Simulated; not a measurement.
# What RbPt (built on the sites of a database entry of LiPt) distorts into

Wanted: the energy along a soft mode of RbPt (built on the sites of a database entry of LiPt) and the structure at the end.

Program: an electronic-structure code. Level of theory: DFT PBEsol, scalar-relativistic, plane waves, PAW. Results are calculated unless marked as measured.

The structure was built from a prototype and need not be the compound's stable phase.

**1. Set-up**

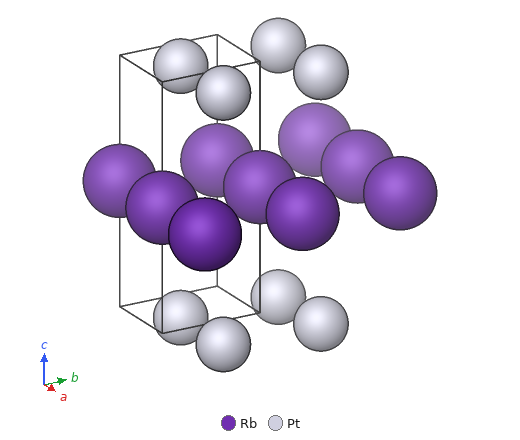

The cell as given, slightly off an axis (rubidium purple, platinum light grey). 2×2×1 cells are drawn. Some periodic images of atoms are drawn too.

**2. Response at finite wavevector**

The cell comes from relaxations at this level that are not shown. Stability and thermal properties need the whole zone. Linear response on a 3×3×2 q mesh gives force constants as far as a supercell of that size would.

Contents of input.yaml:

```yaml
crystal:
  lattice:
    - [3.0415158778, 0.0, 0.0]
    - [-1.5207579389, 2.6340300162, 0.0]
    - [0.0, 0.0, 5.4261023102]
  atoms:
    - { symbol: Rb, position: [0.0, 0.0, 0.5] }
    - { symbol: Pt, position: [0.6666666667, 0.3333333333, 0.0] }
kpoints:
  mp_grid: { grid: [15, 15, 8] }
hamiltonian:
  xc: pbesol
scf:
  occupations: { method: methfessel_paxton, width: 0.2 }
output:
  eigenvalues: true
phonons:
  method: dfpt
  qmesh: [3, 3, 2]
  temperatures: { t_max: 1000, t_step: 50 }
  qpath:
    path:
      - [[0.0, 0.0, 0.0], [0.5, 0.0, 0.0], [0.33333333, 0.33333333, 0.0], [0.0, 0.0, 0.0], [0.0, 0.0, 0.5], [0.5, 0.0, 0.5], [0.33333333, 0.33333333, 0.5], [0.0, 0.0, 0.5]]
      - [[0.5, 0.0, 0.5], [0.5, 0.0, 0.0]]
      - [[0.33333333, 0.33333333, 0.5], [0.33333333, 0.33333333, 0.0]]
    npoints: 10
```

Run with:

```console
$ dft run input.yaml --threads 8 --pin off --max-ram 14336MiB --backend cpu --events-out ev --progress --plain --runs-dir out
```

Numbers of over 12 decimals in the logs are rounded to 6 here.

The program printed:

```text
Engine: dft, x86_64-unknown-linux-gnu
Pseudopotentials: kind: paw
Pseudopotential: Rb, paw, valence charge 9, recommended cutoff 420 eV (normal), Rb.paw
Pseudopotential: Pt, paw, valence charge 18, recommended cutoff 420 eV (normal), Pt.paw
Functional definition: PBEsol
  exchange = pbesol_x
  correlation = pbesol_c
Crystal: 2 atoms, lattice volume = 43.471 Å³
Basis set: ecut = 420 eV, 859 PW (Γ), exchange–correlation on 48×48×80 points (8 copies of the dense FFT grid, shifted against one another)
Bands: 18, of which v1, the nominal top of the filled ones, is band 14 counted from 1 (13 counted from 0)
Symmetry: 12 space group operations
k-points: 135 of 1800 (time reversal used)
Non-local potential: Rb, projectors of the file, l = 0: 3, l = 1: 2, l = 2: 2
Non-local potential: Pt, projectors of the file, l = 0: 3, l = 1: 2, l = 2: 2, l = 3: 1
PAW form: soft (Blöchl's): semilocal exchange-correlation on the pseudo side does not see the compensation charge
PAW frozen core: Rb, regenerated for the run's functional, and the local potential with it (the file was generated under x = pbe(κ = 0.804, μ = 0.219515), c = pbe(β = 0.066725))
PAW frozen core: Pt, regenerated for the run's functional, and the local potential with it (the file was generated under x = pbe(κ = 0.804, μ = 0.219515), c = pbe(β = 0.066725))
PAW one-centre angular grid: Rb, 110 points (default); XC on 64 Gauss nodes
PAW one-centre angular grid: Pt, 590 points (default); XC on 64 Gauss nodes
Initial density: superposition of atomic densities (neutral atoms: chi_scale 0, normalization atom), corrected by the library's trained network
Initial wavefunctions: pseudopotential atomic-orbital guess
Functional: x = pbesol(κ = 0.804, μ = 0.123457), c = pbesol(β = 0.046)
SCF iter   1: F=—  HF=-15599.773188 eV  |F-HF|=—  |Δ(HF+E_count)|=         —  Δρ=4.88e-3  dr2=5.23e-3  ethr=1.77e-3  ⟨swp⟩=5.6  Hψ=12660  notcnv=0
preconditioner: auto → Kerker (q_TF=auto, 2.520 Å⁻¹)  [metal: Δε(μ)=0.012 eV  Ē_g=10.036 eV  σ=0.200 eV  W_gap=0.05  n_scr=10 (ndim 8)  ℏωp=23.2 eV  f_vac=0.000  D(μ)=1.20/eV (n_scr^D=2)]
SCF iter   2: F=—  HF=-15599.773390 eV  |F-HF|=—  |Δ(HF+E_count)|=   2.02e-4  S|Δr|=    0.00e0  Δρ=2.79e-3  dr2=2.64e-3  ethr=1.94e-5  ⟨swp⟩=2.3  Hψ=4515  notcnv=0
SCF iter   3: F=—  HF=-15599.773023 eV  |F-HF|=—  |Δ(HF+E_count)|=   3.67e-4  S|Δr|=    0.00e0  Δρ=1.27e-3  dr2=8.24e-4  ethr=9.80e-6  ⟨swp⟩=2.1  Hψ=3511  notcnv=0
SCF iter   4: F=—  HF=-15599.772880 eV  |F-HF|=—  |Δ(HF+E_count)|=   1.43e-4  S|Δr|=    0.00e0  Δρ=3.74e-4  dr2=8.27e-5  ethr=3.05e-6  ⟨swp⟩=2.1  Hψ=3007  notcnv=0
SCF iter   5: F=—  HF=-15599.772874 eV  |F-HF|=—  |Δ(HF+E_count)|=   6.03e-6  S|Δr|=    0.00e0  Δρ=1.83e-4  dr2=4.21e-5  ethr=3.06e-7  ⟨swp⟩=2.0  Hψ=3114  notcnv=0
SCF iter   6: F=—  HF=-15599.772868 eV  |F-HF|=—  |Δ(HF+E_count)|=   5.52e-6  S|Δr|=    0.00e0  Δρ=9.43e-5  dr2=1.18e-5  ethr=1.56e-7  ⟨swp⟩=1.0  Hψ=2399  notcnv=0
SCF iter   7: F=—  HF=-15599.772866 eV  |F-HF|=—  |Δ(HF+E_count)|=   1.76e-6  S|Δr|=    0.00e0  Δρ=3.54e-5  dr2=1.85e-6  ethr=4.37e-8  ⟨swp⟩=1.0  Hψ=2404  notcnv=0
SCF iter   8: F=—  HF=-15599.772865 eV  |F-HF|=—  |Δ(HF+E_count)|=   1.27e-6  S|Δr|=    0.00e0  Δρ=8.93e-6  dr2=1.07e-7  ethr=6.85e-9  ⟨swp⟩=1.7  Hψ=2685  notcnv=0
SCF iter   9: F=—  HF=-15599.772865 eV  |F-HF|=—  |Δ(HF+E_count)|=   1.47e-8  S|Δr|=    0.00e0  Δρ=1.44e-6  dr2=7.44e-10  ethr=3.98e-10  ⟨swp⟩=2.2  Hψ=3289  notcnv=0
SCF iter  10: F=—  HF=-15599.772865 eV  |F-HF|=—  |Δ(HF+E_count)|=  5.00e-10  S|Δr|=    0.00e0  Δρ=3.23e-7  dr2=5.54e-11  ethr=2.75e-12  ⟨swp⟩=2.1  Hψ=3794  notcnv=0
SCF iter  11: F=-15599.772865 eV  HF=-15599.772865 eV  |F-HF|=3.64e-12  |Δ(HF+E_count)|=  3.64e-12  S|Δr|=    0.00e0  Δρ=8.24e-8  dr2=3.34e-12  ethr=1.00e-12  ⟨swp⟩=7.0  Hψ=11336  notcnv=0
SCF 1 converged in 11 iterations: F = -15599.772865 eV  dr2 = 3.34e-12
  greatest PAW one-centre occupation: 1.000 electrons in one spin orbital (limit 2), on the Pt atom at site 1 (counted from 0), in its partial waves of l = 0
phonons: the bands overlap, so this run is a metal and interpolates without the dipole-dipole term. If the crystal is really an insulator or semiconductor, its LO-TO splitting is missing
NSCF: frozen V_eff on 135 k-points
WARN: eigensolver did not converge in 4 slots of this pass, the one above among them; of largest residual over every band (k=25): 1 band(s) unlocked (lowest unlocked band 17, counted from 0; max residual 1.23e-5 eV among the unlocked bands, 1.23e-5 eV over every band); of lowest unlocked band (k=25): band 17
NSCF: frozen V_eff on 320 k-points
DFPT response loops at q = (0, 0, 0) (fractional): preconditioner auto → Kerker (q_TF=auto, 2.520 Å⁻¹) (partly filled bands, converged f_vac=0.000); β = 1.00, the filter's whole step (`scf.mixing.beta` (0.50) is not read by the response loops under this deck's `scf.mixing.preconditioner`; to damp them name `kerker` or `kerker_dos`, under which they read `scf.mixing.beta`, and type it under 1.00, their step now; both keys bind the ground state too); Broyden in place of MSR1
NSCF: frozen V_eff on 640 k-points
DFPT response loops at q = (0, 0, -0.5) (fractional): mixed as the last ones told, above
NSCF: frozen V_eff on 1200 k-points
DFPT response loops at q = (0, 0.333333, 0) (fractional): mixed as the last ones told, above
NSCF: frozen V_eff on 1200 k-points
DFPT response loops at q = (0, 0.333333, -0.5) (fractional): mixed as the last ones told, above
NSCF: frozen V_eff on 1200 k-points
DFPT response loops at q = (0.333333, 0.333333, 0) (fractional): mixed as the last ones told, above
NSCF: frozen V_eff on 1200 k-points
DFPT response loops at q = (0.333333, 0.333333, -0.5) (fractional): mixed as the last ones told, above
SCF converged after 11 iterations
Stability not checked: this state was not tested for a lower state beside it, because cold or Methfessel-Paxton smearing, or corrected tetrahedra, fill the levels in a way that the test cannot read (fill_not_monotonic; see scf.lower_state_search)
Free energy (F): -15599.772865 eV
Harris-Foulkes:  -15599.772865 eV  (|F-HF|=3.64e-12)
Internal energy: -15599.767923 eV  (E = F + TS)
E sigma→0 (E₀):  -15599.771630 eV
Entropy (-TS):   -0.004942 eV (-2.471 meV/atom)
Fermi energy:    13.993796 eV
--- Per-component energies (eV) ---
  E_band       = -288.623041
  E_kinetic    = 833.973322
  E_local      = -2730.870847  (includes V_loc(G=0)·N_el)
  E_nonlocal   = 379.262736
  E_hartree    = 999.532165
  E_xc         = -390.257817
  E_vxc        = -439.617320  (∫ρ·V_xc dr)
  E_paw        = -11886.241001  (= ΣΔE_a)
  E_vpaw       = -330.435418  (= ΣTr[D̂ρ^β])
  E_aug_tail   = 0.000183  (compensation charges beyond the density's cutoff)
  E_ewald      = -2805.577316
  E_core_change = 0.410652  (= ΣΔE_core)
  E_smearing   = -0.004942  (= −TS)
  E_closure    = 0.000000  (closes the sum)
  Σ components = -15599.772865   (vs F -15599.772865, Δ=0.00e0)
--- Band table (eV; the first three rows and the last of 135) ---
  k-point 0: bands = [... 10 lower, 11.7515, 11.7515, 12.9783, 12.9783, 15.9231, 16.8307, 19.7450, 19.7450]
  k-point 1: bands = [... 10 lower, 11.7484, 11.7484, 12.9785, 12.9785, 15.6502, 16.7118, 19.7707, 19.7707]
  k-point 2: bands = [... 10 lower, 11.7410, 11.7410, 12.9787, 12.9787, 14.8507, 16.5608, 19.8355, 19.8355]
  k-point 134: bands = [... 10 lower, 11.4124, 11.5349, 11.7112, 15.9784, 16.5352, 18.6569, 19.6492, 20.3659]
--- Phonons (Γ-DFPT): 4 representative perturbations + reference (Σ response iterations 12) ---
  ASR residual: 9.029e-5 → 0.000e0 eV/Å²; symmetrization residual: 3.561e-5 eV/Å²
  ASR residual per site (eV/Å²): 9.03e-5 2.26e-5
  Γ frequencies (cm⁻¹): 0.00 0.00 0.00 36.09 36.09 133.08
--- Phonons (arbitrary-q DFPT): 6 irreducible q on the 3×3×2 mesh ---
  q = [0.0000, 0.0000, 0.0000] (star 1, of the zone-centre solve; hermiticity 1.84e-5, symmetrization 2.29e-12): -0.00 -0.00 0.00 36.09 36.09 133.08
  q = [0.0000, 0.0000, -0.5000] (star 1, 4 solved perturbations in 910 linear systems a pass and spin channel, the states on 320 of 1800 k-point pairs; hermiticity 1.60e-12, symmetrization 1.68e-12): 19.62 19.62 32.02 32.02 93.13 121.29
  q = [0.0000, 0.3333, 0.0000] (star 6, 6 solved perturbations on 600 of 1800 k-point pairs; hermiticity 6.79e-6, symmetrization 1.28e-14): 19.98 23.71 37.60 94.58 113.27 180.72
  q = [0.0000, 0.3333, -0.5000] (star 6, 6 solved perturbations on 600 of 1800 k-point pairs; hermiticity 6.70e-6, symmetrization 4.00e-14): -44.62 29.95 91.91 93.33 96.87 180.88
  q = [0.3333, 0.3333, 0.0000] (star 2, 4 solved perturbations in 1660 linear systems a pass and spin channel, the states on 600 of 1800 k-point pairs; hermiticity 2.77e-6, symmetrization 1.43e-7): -26.02 -16.07 39.01 105.42 173.36 173.50
  q = [0.3333, 0.3333, -0.5000] (star 2, 4 solved perturbations in 1660 linear systems a pass and spin channel, the states on 600 of 1800 k-point pairs; hermiticity 9.91e-6, symmetrization 2.93e-10): -67.36 -20.82 79.65 98.33 172.45 176.40
  sum rule: each row above includes the acoustic sum rule's correction from the zone centre's row sums; it moved no ω² by more than (0.54 cm⁻¹)²
  mesh force constants: q→R imaginary residual 1.74e-16; ASR residual 9.029e-5 → 0.000e0 eV/Å²; symmetrization residual 6.217e-15 eV/Å²
  interpolated dispersion: 93 rows × 6 modes
  density of states and harmonic sums: on the 24×24×12 q-mesh, interpolated from the force constants of a 3×3×2 supercell (no non-analytic term)
  largest difference from the sums on the solved wave vectors: F 8.31e-3 eV, S 1.05e-5 and C_V 5.37e-6 eV/K
  zero-point energy: 0.028970 eV/cell   skipped modes (ω ≤ 0): 389, of them read as no rigid motion or as one in doubt: 386 (9.692e-1 modes/cell left out, lowest -67.36 cm⁻¹)   left out of the sums: 1.62e-1 of the cell's modes: C_V's classical limit lies that fraction below 3 k_B per atom; for a crystal, a wire or a layer, F and S can be off by more, and a phonons.interpolated_qmesh denser along its periods is the remedy for the sampling
```

Elapsed: 56 s, on 8 threads of Intel Xeon 6975P-C (Granite Rapids), shared host; peak memory 1.4 GiB.

This step gave:

```yaml
volume_per_atom: 21.74 Å³
gap_on_the_k_mesh: 0 eV
sum_rule_residual_before_enforcement: 9.03e-5 eV/Å²
lowest_frequency_on_the_path: -67.36 cm⁻¹
point_group: -6m2
highest_frequency_on_the_path_or_at_a_solved_wavevector: 207.6 cm⁻¹
highest_optical_mode_at_the_zone_centre_no_lo_to_term: 133.1 cm⁻¹
lowest_optical_zone_centre_mode: 36.09 cm⁻¹
lowest_mode_on_the_q_mesh_acoustic_modes_at_gamma_apart: -67.36 cm⁻¹
```

Frequencies (cm⁻¹) solved at each irreducible wavevector; negative means imaginary. Frequencies by wavevector, by row:

```tsv
q in reciprocal lattice units	star	mode 1	mode 2	mode 3	mode 4	mode 5	mode 6
0 0 0	1	0	0	0	36.1	36.1	133.1
0 0 -0.5	1	19.6	19.6	32	32	93.1	121.3
0 0.3333 0	6	20	23.7	37.6	94.6	113.3	180.7
0 0.3333 -0.5	6	-44.6	29.9	91.9	93.3	96.9	180.9
0.3333 0.3333 0	2	-26	-16.1	39	105.4	173.4	173.5
0.3333 0.3333 -0.5	2	-67.4	-20.8	79.7	98.3	172.4	176.4
```

Interpolated from a 3×3×2 q mesh. The phonon branches at the labelled points (cm⁻¹):

```tsv
point	branch 1	branch 2	branch 3	branch 4	branch 5	branch 6
Γ	0	0	0	36	36	133
M	9	20	40	106	107	208
K	-26	-16	39	105	173	174
Γ	0	0	0	36	36	133
A	20	20	32	32	93	121
L	-60	27	85	100	104	208
H	-67	-21	80	98	172	176
A	20	20	32	32	93	121
jump to L	-60	27	85	100	104	208
M	9	20	40	106	107	208
jump to H	-67	-21	80	98	172	176
K	-26	-16	39	105	173	174
```

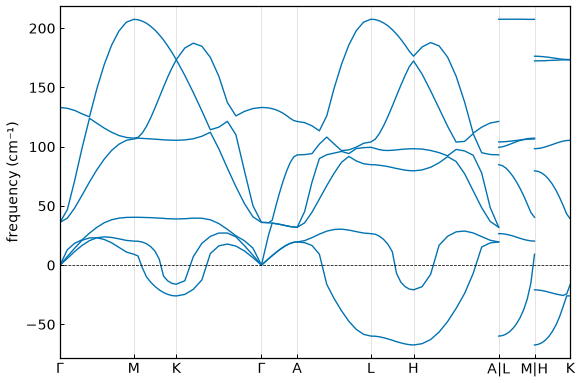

Phonon branches along the path.

Symmetry leaves 6 wavevectors to solve. The lowest mode among them, the acoustic zeros apart, lies at q = (0.333, 0.333, -0.5) and is imaginary, 67.4i cm⁻¹, so the energy falls along it.

**3. The mode frozen in, largest atomic shift 0 Å**

The mode followed lies at q = (0.333, 0.333, -0.5) with frequency 67.4i cm⁻¹, the softest among the wavevectors solved. At small amplitude the distorted cell has space group no. 189 by a symmetry search on the positions. The undistorted cell that holds it gives the zero of energy on the same k mesh.

System of this step: RbPt (built on the sites of a database entry of LiPt). The structure is hexagonal, space group P-6m2 (No. 187). The conventional cell has a = 3.042 Å, b = 3.042 Å, c = 5.426 Å, α = 90.00°, β = 90.00°, γ = 120.00°. Rb has 6 Rb at 3.04 Å and 6 Pt at 3.23 Å nearest. Nearest to Pt lie 6 Pt at 3.04 Å and 6 Rb at 3.23 Å. Farther neighbours are not listed.

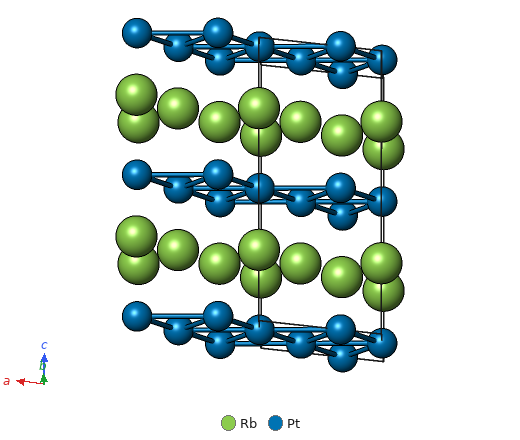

The cell of this step (rubidium green, platinum blue). 2×1×1 cells are drawn. Some periodic images of atoms are drawn too.

Contents of input.yaml:

```yaml
crystal:
  lattice:
    - [4.5622738167, 2.6340300163, 0.0]
    - [-1.0e-10, 5.2680600324, 0.0]
    - [0.0, 0.0, 10.8522046204]
  atoms:
    - { symbol: Rb, position: [0.6666666667, 0.6666666667, 0.25] }
    - { symbol: Rb, position: [0.6666666667, 0.6666666667, 0.75] }
    - { symbol: Rb, position: [0.0, 0.0, 0.25] }
    - { symbol: Rb, position: [0.0, 0.0, 0.75] }
    - { symbol: Rb, position: [0.3333333333, 0.3333333333, 0.25] }
    - { symbol: Rb, position: [0.3333333333, 0.3333333333, 0.75] }
    - { symbol: Pt, position: [0.3333333333, 1.0, 0.0] }
    - { symbol: Pt, position: [0.3333333333, 1.0, 0.5] }
    - { symbol: Pt, position: [0.6666666667, 0.3333333333, 0.0] }
    - { symbol: Pt, position: [0.6666666667, 0.3333333333, 0.5] }
    - { symbol: Pt, position: [0.0, 0.6666666667, 0.0] }
    - { symbol: Pt, position: [0.0, 0.6666666667, 0.5] }
kpoints:
  mp_grid: { grid: [9, 9, 4] }
hamiltonian:
  xc: pbesol
scf:
  occupations: { method: methfessel_paxton, width: 0.2 }
output:
  forces: true
  stress: true
  eigenvalues: true
```

The program printed:

```text
[...]
Crystal: 12 atoms, lattice volume = 260.825 Å³
Basis set: ecut = 420 eV, 5107 PW (Γ), exchange–correlation on 72×72×150 points (8 copies of the dense FFT grid, shifted against one another)
Bands: 98, of which v1, the nominal top of the filled ones, is band 81 counted from 1 (80 counted from 0)
Symmetry: 72 space group operations
[...]
k-point 0: bands = [... 77 lower, 12.9705, 12.9707, 12.9707, 13.2247, 15.9274, 15.9727, 15.9727, 16.2052, ... 13 higher]
  k-point 1: bands = [... 77 lower, 12.9707, 12.9708, 12.9708, 13.8442, 15.6533, 15.9822, 15.9822, 16.1112, ... 13 higher]
  k-point 2: bands = [... 77 lower, 12.9709, 12.9709, 12.9709, 14.8519, 14.8519, 16.0201, 16.0201, 16.0201, ... 13 higher]
  k-point 35: bands = [... 77 lower, 12.6419, 13.3294, 13.3294, 13.3294, 13.3294, 13.3294, 13.3294, 15.4691, ... 13 higher]
[key lines of the parts left out:]
SCF converged after 8 iterations
Free energy (F): -93598.662121 eV
Fermi energy:    13.964893 eV
P = ⅓ Tr σ = -0.1170 GPa (-1.170 kbar)
```

The job ended after 4.5 s (8 threads; peak memory 1.6 GiB; 33 s of CPU time).

This step gave:

```yaml
pressure: -0.1170 GPa
energy_from_the_undistorted_cell: 0 meV/atom
```

The run ends at a pressure of -0.12 GPa.

**4. The mode frozen in, largest atomic shift 0.45 Å**

The atoms are moved along the unstable eigenvector, the largest shift by 0.45 Å, with the cell fixed.

Contents of input.yaml:

```yaml
crystal:
  lattice:
    - [4.5622738167, 2.6340300163, 0.0]
    - [-1.0e-10, 5.2680600324, 0.0]
    - [0.0, 0.0, 10.8522046204]
  atoms:
    - { symbol: Rb, position: [0.6666666667, 0.6666666667, 0.2914662288] }
    - { symbol: Rb, position: [0.6666666667, 0.6666666667, 0.7085337712] }
    - { symbol: Rb, position: [0.0, 0.0, 0.2292682594] }
    - { symbol: Rb, position: [0.0, 0.0, 0.7707317406] }
    - { symbol: Rb, position: [0.3333333333, 0.3333333333, 0.229267016] }
    - { symbol: Rb, position: [0.3333333333, 0.3333333333, 0.770732984] }
    - { symbol: Pt, position: [0.3840281276, 0.9493078704, 0.0] }
    - { symbol: Pt, position: [0.2826385391, 1.0506921296, 0.5] }
    - { symbol: Pt, position: [0.6666660023, 0.3840282888, 0.0] }
    - { symbol: Pt, position: [0.6666673311, 0.2826383779, 0.5] }
    - { symbol: Pt, position: [-0.0506941299, 0.6666656798, 0.0] }
    - { symbol: Pt, position: [0.0506941299, 0.6666676535, 0.5] }
kpoints:
  mp_grid: { grid: [9, 9, 4] }
hamiltonian:
  xc: pbesol
scf:
  occupations: { method: methfessel_paxton, width: 0.2 }
output:
  forces: true
  stress: true
  eigenvalues: true
```

The program printed:

```text
[...]
k-point 0: bands = [... 77 lower, 12.9347, 13.0779, 13.0779, 13.2269, 15.9965, 15.9965, 16.2743, 16.2743, ... 13 higher]
  k-point 1: bands = [... 77 lower, 12.9448, 13.0781, 13.0781, 13.7707, 15.7354, 15.9166, 15.9166, 15.9812, ... 13 higher]
  k-point 2: bands = [... 77 lower, 12.9539, 13.0783, 13.0783, 14.7552, 14.7635, 15.8207, 15.8207, 15.9267, ... 13 higher]
  k-point 35: bands = [... 77 lower, 12.7459, 13.3501, 13.3501, 13.3650, 13.8272, 13.8272, 14.0848, 15.2392, ... 13 higher]
[key lines of the parts left out:]
SCF converged after 10 iterations
Free energy (F): -93599.275979 eV
Fermi energy:    14.082923 eV
P = ⅓ Tr σ = 3.7478 GPa (37.478 kbar)
```

Elapsed: 5.1 s, on 8 threads; peak memory 1.6 GiB; 38 s of CPU time.

This step gave:

- pressure: 3.748 GPa
- energy from the undistorted cell: -51.34 meV/atom

The energy, extrapolated to zero smearing, is -51.34 meV/atom against the undistorted cell.

The run ends at a pressure of 3.75 GPa, with forces up to 1.2 eV/Å.

**5. Energy along the mode, all amplitudes (two of the runs are shown above)**

An imaginary frequency means negative curvature, so the energy should fall and then rise again as anharmonic terms take over.

This step gave:

```
depth at the lowest point sampled  : 51.34 meV/atom
largest atomic shift at that point : 0.45 Å
```

Energy from the parent against largest atomic shift:

```tsv
largest atomic shift (Å)	energy from the parent (meV/atom)
0.000	0
0.040	-0.531
0.080	-2.13
0.140	-6.60
0.220	-16.5
0.320	-33.6
0.450	-51.3
0.600	-32.7
```

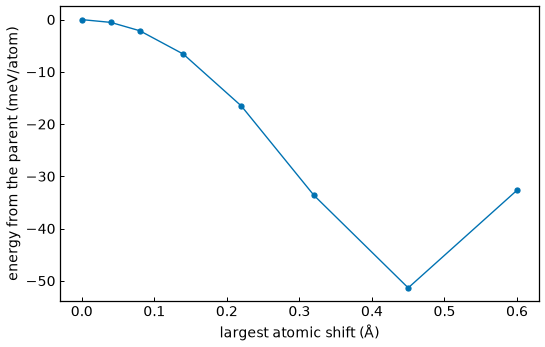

Energy from the parent, plotted against largest atomic shift.

Displacement at unit largest shift by atom:

```tsv
atom	x (Å)	y (Å)	z (Å)	size
Rb1	0.00	0.00	1.00	1.00
Rb2	0.00	0.00	-1.00	1.00
Rb3	0.00	0.00	-0.50	0.50
Rb4	0.00	0.00	0.50	0.50
Rb5	0.00	0.00	-0.50	0.50
Rb6	0.00	0.00	0.50	0.50
Pt7	0.51	-0.30	0.00	0.59
Pt8	-0.51	0.30	0.00	0.59
Pt9	0.00	0.59	0.00	0.59
Pt10	0.00	-0.59	0.00	0.59
Pt11	-0.51	-0.30	0.00	0.59
Pt12	0.51	0.30	0.00	0.59
```

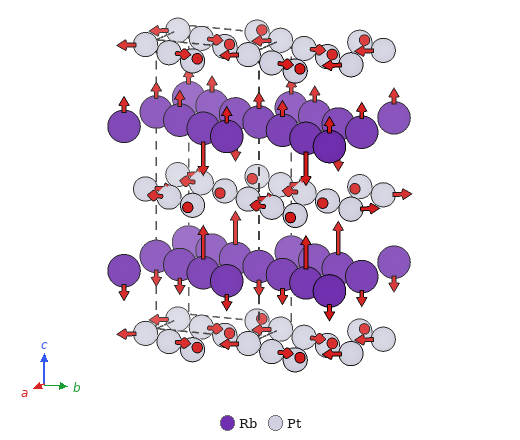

Displacement at unit largest shift as arrows, the longest 1 Å. 2×2×1 cells are drawn. Some periodic images of atoms are drawn too.

The lowest of the steps tried is at 0.45 Å, 51.3 meV/atom below the parent; the bottom of the well need not coincide with a step.

(Part 1 of 2 ends here.)

[Logs are printed without paths, hosts, clocks, repeated set-up lines and the standing remarks that a program may print on its own settings, such as how far it seeks lower states.]

[Hosts, paths, dates, database ids (printed as entryN), source tags and the programs' standing remarks are cut or masked in the printed files.]
